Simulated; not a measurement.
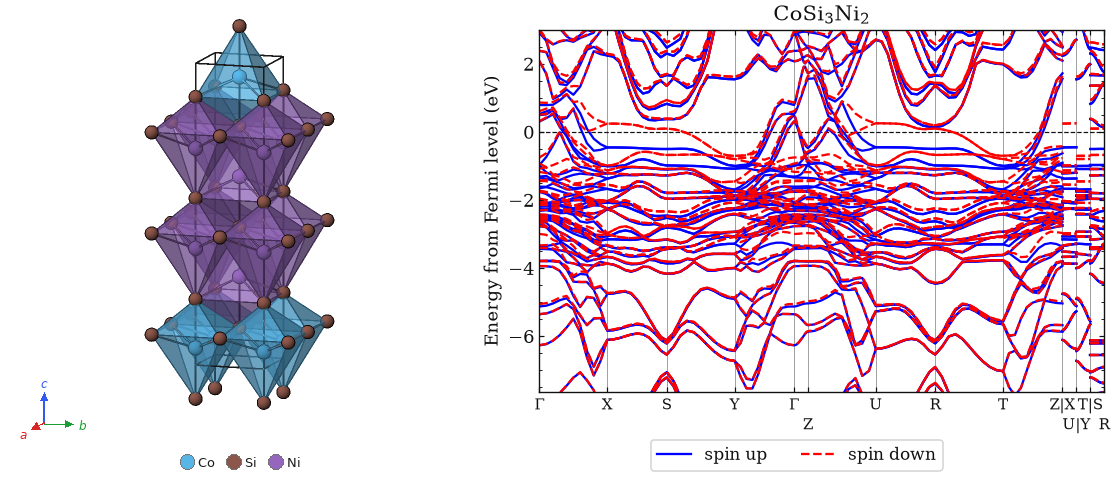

Describe the figure.

Band structure of CoSi₃Ni₂, space group Pmmn (No. 59), 12 atoms in the cell, beside the structure. Level of theory: DFT PBE, scalar-relativistic, plane waves, PAW, spin-polarised, 12×12×4 k mesh, Gaussian smearing of 0.1 eV. Energies are counted from the Fermi level.

A metal: bands cross the Fermi level along this path. At R the nearest levels lie 0.50 eV below and 0.10 eV above the Fermi level.

The structure is an invented one, so it need not be a known or stable phase. A lower state was found for this cell.

Cost: the run behind this (12 atoms in its input, 3 SCF iterations) took 3.2 min on 4 threads of Arm Neoverse V1, with a peak memory of 2.5 GiB. The host was shared, and the program was a development build.
